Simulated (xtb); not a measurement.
# GFN0-xTB run of ZnSiH4O (SMILES [OH][Zn][SiH3])

Aim: the vertical singlet–triplet gap of ZnSiH4O at GFN0-xTB, from 2 runs. 

Program for the calculation: xtb 6.7.1.

12 further runs of the same task are left out: 1 that didn't finish, 11 set aside as unsound or not needed.

## Step 1: Starting point

The species is ZnSiH4O (7 atoms), meant as a singlet with charge 0. As SMILES, `[OH][Zn][SiH3]`. The shape comes from GFN2-xTB, which is rough for such elements, and wasn't checked as a minimum.

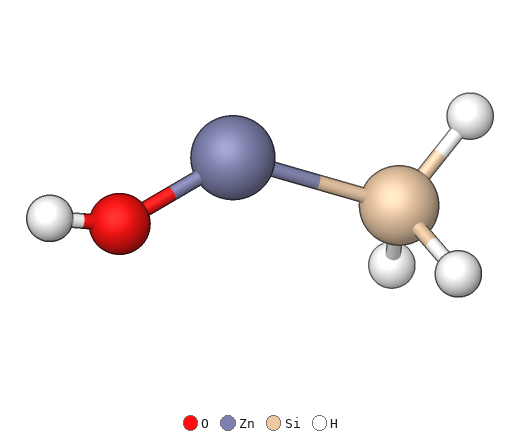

The structure, seen from a chosen angle (oxygen red, zinc blue, silicon light orange, hydrogen white).

## Step 2: Energy and gradient at GFN0-xTB

xtb.inp reads:

```
$chrg 0
$spin 0
$end
```

start.xyz reads:

```xyz
7
H4OSiZn
O     -1.45121000    -2.01174000    -0.03521000
Zn    -1.07664000    -0.33471000    -0.24016000
Si     0.80556000     1.01581000     0.03363000
H     -2.11647000    -2.69091000    -0.07950000
H      1.92777000     0.59830000    -0.81575000
H      1.31490000     0.99098000     1.41118000
H      0.59609000     2.43227000    -0.27419000
```

Started as:

```console
$ xtb --gfn 0 -I xtb.inp --grad -P 1 -- start.xyz | tee start.out
```

Standard output:

```text
* xtb version 6.7.1
[...]
          :  # basis functions                  26          :
[...]
          :  # electrons                        16          :
[...]
 Zeroth order Hamiltonian       ...        0 min,  0.000 sec ( 16.769%)
[...]
         ::                     SUMMARY                     ::
         :::::::::::::::::::::::::::::::::::::::::::::::::::::
         :: total energy              -8.147207600260 Eh    ::
         :: gradient norm              0.025560205180 Eh/a0 ::
         :: HOMO-LUMO gap              3.343823916761 eV    ::
         ::.................................................::
         :: H0 energy                 -8.125598286570 Eh    ::
         :: repulsion energy           0.061581843379 Eh    ::
         :: electrostat energy        -0.082049302106 Eh    ::
         :: -> Gsolv                   0.000000000000 Eh    ::
         ::    -> Gsasa                0.000000000000 Eh    ::
         ::    -> Gshift               0.000000000000 Eh    ::
         :: dispersion energy         -0.001141854963 Eh    ::
         :: short-range corr.          0.000000000000 Eh    ::
         :: add. restraining           0.000000000000 Eh    ::
         :: total charge              -0.000000000000 e     ::
         :::::::::::::::::::::::::::::::::::::::::::::::::::::
[...]
         8        2.0000           -0.3851420             -10.4802 (HOMO)
         9                         -0.2622588              -7.1364 (LUMO)
[...]
     #   Z          covCN         q      C6AA      α(0)
     1   8          1.543    -0.367    20.154     6.068
     2  30          1.654    -0.180   122.201    21.698
     3  14          3.669     0.494   137.736    21.707
     4   1          0.806     0.276     0.796     1.401
     5   1          0.917    -0.072     4.690     3.387
     6   1          0.917    -0.072     4.683     3.385
     7   1          0.918    -0.078     4.861     3.448
[...]
     #   Z sym  total        # sym  WBO       # sym  WBO       # sym  WBO
 ---------------------------------------------------------------------------
     1   8      1.648 --     4      0.967     2      0.590
     2  30      1.706 --     3      0.976     1      0.590
     3  14      3.623 --     2      0.976     7      0.869     5      0.848
                             6      0.847
     4   1      0.973 --     1      0.967
     5   1      0.905 --     3      0.848
     6   1      0.905 --     3      0.847
     7   1      0.900 --     3      0.869
 ---------------------------------------------------------------------------
[...]
          | TOTAL ENERGY               -8.147207600260 Eh   |
          | GRADIENT NORM               0.025560205180 Eh/α |
          | HOMO-LUMO GAP               3.343823916761 eV   |
           -------------------------------------------------
[...]
```

Standard error:

```text
normal termination of xtb
```

Run time: 0.021 s. Hardware: 1 thread of Arm Neoverse V1, shared host.

## Step 3: The triplet at the same level

input.xyz reads:

```xyz
7

O     -1.45121    -2.01174    -0.03521
Zn    -1.07664    -0.33471    -0.24016
Si     0.80556     1.01581     0.03363
H     -2.11647    -2.69091    -0.07950
H      1.92777     0.59830    -0.81575
H      1.31490     0.99098     1.41118
H      0.59609     2.43227    -0.27419
```

Started as:

```console
$ xtb --json --uhf 2 --gfn 0 --grad -- input.xyz | tee input.out
```

Standard output, cut to the lines that bear on the results:

```text
* xtb version 6.7.1
[...]
          :  # basis functions                  26          :
[...]
          :  # electrons                        16          :
[...]
 Zeroth order Hamiltonian       ...        0 min,  0.000 sec ( 17.752%)
[...]
         ::                     SUMMARY                     ::
         :::::::::::::::::::::::::::::::::::::::::::::::::::::
         :: total energy              -8.024324401401 Eh    ::
         :: gradient norm              0.070424665451 Eh/a0 ::
         :: HOMO-LUMO gap              0.529009325319 eV    ::
         ::.................................................::
         :: H0 energy                 -8.002715087711 Eh    ::
         :: repulsion energy           0.061581843379 Eh    ::
         :: electrostat energy        -0.082049302106 Eh    ::
         :: -> Gsolv                   0.000000000000 Eh    ::
         ::    -> Gsasa                0.000000000000 Eh    ::
         ::    -> Gshift               0.000000000000 Eh    ::
         :: dispersion energy         -0.001141854963 Eh    ::
         :: short-range corr.          0.000000000000 Eh    ::
         :: add. restraining           0.000000000000 Eh    ::
         :: total charge              -0.000000000000 e     ::
         :::::::::::::::::::::::::::::::::::::::::::::::::::::
[...]
         9        1.0000           -0.2622588              -7.1364 (HOMO)
        10        0.0000           -0.2428180              -6.6074 (LUMO)
[...]
     #   Z sym  total        # sym  WBO       # sym  WBO       # sym  WBO
 ---------------------------------------------------------------------------
     1   8      1.688 --     4      0.951     2      0.693
     2  30      1.462 --     1      0.693     3      0.604
     3  14      3.241 --     5      0.864     6      0.863     7      0.854
                             2      0.604
     4   1      1.012 --     1      0.951
     5   1      0.922 --     3      0.864
     6   1      0.922 --     3      0.863
     7   1      0.917 --     3      0.854
 ---------------------------------------------------------------------------
[...]
          | TOTAL ENERGY               -8.024324401401 Eh   |
          | GRADIENT NORM               0.070424665451 Eh/α |
          | HOMO-LUMO GAP               0.529009325319 eV   |
           -------------------------------------------------
[...]
```

Standard error:

```text
normal termination of xtb
```

It took 0.022 s on 1 thread of Arm Neoverse V1, shared host.

## Step 4: What came out

At GFN0-xTB:

| quantity | value |
| --- | --- |
| singlet: total energy | -8.14721 Eh |
| singlet: dipole moment | 3.32 D |
| singlet: HOMO energy | -10.48 eV |
| singlet: LUMO energy | -7.14 eV |
| singlet: HOMO–LUMO gap | 3.34 eV |
| singlet: dispersion energy | -3.00 kJ/mol |
| singlet: largest force on an atom | 0.891 eV/Å |
| singlet: mean polarisability (D4 model) | 61.1 bohr³ |
| triplet: total energy | -8.02432 Eh |
| triplet: dipole moment | 2.63 D |
| triplet: HOMO energy (partly filled) | -7.14 eV |
| triplet: LUMO energy | -6.61 eV |
| triplet: dispersion energy | -3.00 kJ/mol |
| triplet: largest force on an atom | 2.467 eV/Å |
| triplet: mean polarisability (D4 model) | 61.1 bohr³ |
| vertical energy of the triplet above the singlet | 3.344 eV |

In words: The method runs without spin polarisation, so open shells lack the exchange term that lowers high spin: such gaps come out too high and can have the wrong sign. The largest force (singlet) is 0.89 eV/Å: the shape isn't a stationary point for this species at this level. At this shape the triplet lies 3.34 eV (323 kJ/mol) above the singlet.
